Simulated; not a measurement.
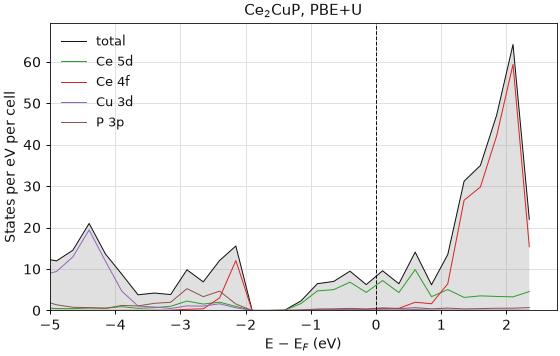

Density of states. Energies are counted from the Fermi level. The partial curves are projected on Löwdin-orthogonalised atomic shells.

System: Ce₂CuP, space group Cmcm (No. 63), 8 atoms in the cell, a structure borrowed from another compound.

Computed with an electronic-structure code: DFT with PBE, PAW plane waves, Ueff = 3.36 eV on Ce f; Ueff = 4.42 eV on Cu d, spin-polarised, 4×4×4 k mesh, 420 eV cutoff, Fermi-Dirac smearing of 0.02 eV.

Q: What is the density of states at the Fermi level?

A: It is a metal. The density of states at the Fermi level is about 7.9 per eV and cell (mean within 0.25 eV), or 0.99 per atom.

Q: Where is the tallest peak in the window, and which states make it?

A: The tallest peak in the window is at 2.1 eV; by projected weight it is Ce 4f almost alone.

Q: Which states dominate at the Fermi level?

A: By projected weight, the states within 0.3 eV of the Fermi level are Ce 5d (75 %).

The run may have settled in a state above the lowest, so this need not be the ground state. The structure was built from a prototype or by substitution, so it need not be a known phase. The cell is at −7 GPa in this functional.

The run behind this (8 atoms in its input) took 3.9 min of wall time on one thread (processor not recorded). The program was a development build.
